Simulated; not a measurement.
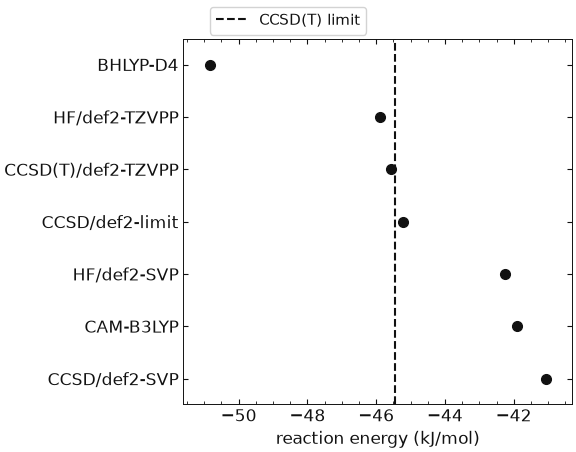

Electronic reaction energy of SiNH₂Br (N[Si]Br) [singlet] + SiH₄O (O[SiH3]) → Si₂H₃OBr ([SiH3]O[Si]Br) [singlet] + NH₃ (N) (SMILES in brackets) at several levels (functionals in def2-TZVPP unless a basis is named), isolated molecules at PBE0-D4 triple-zeta geometries, minima by their frequencies, no zero-point or thermal terms. The line is frozen-core CCSD(T) at the basis limit (MP2 extrapolated from triple and quadruple zeta, plus CCSD(T) less MP2 in a smaller set). No dispersion term is added to CAM-B3LYP. The distance of CCSD(T)/def2-TZVPP, HF/def2-SVP and CCSD/def2-SVP to the limit includes basis error.

### Which level comes closest to the line (CCSD(T) limit), and which misses most?

Closest CCSD(T)/def2-TZVPP (−45.6 kJ/mol), against −45.5 kJ/mol; farthest BHLYP-D4 (−50.8 kJ/mol).

### What do zero-point energy and temperature add?

Zero-point change −1.1 kJ/mol; at 298.15 K and 1 bar the CCSD(T) limit plus thermal terms gives an enthalpy of reaction of −43.5 and a free energy of −41.6 kJ/mol (harmonic PBE0-D4 modes, ideal gas).

Note: no scalar relativity up to krypton; outer-core shells are correlated without core-valence functions, which makes the correlated values less sure; one conformer of each flexible molecule.
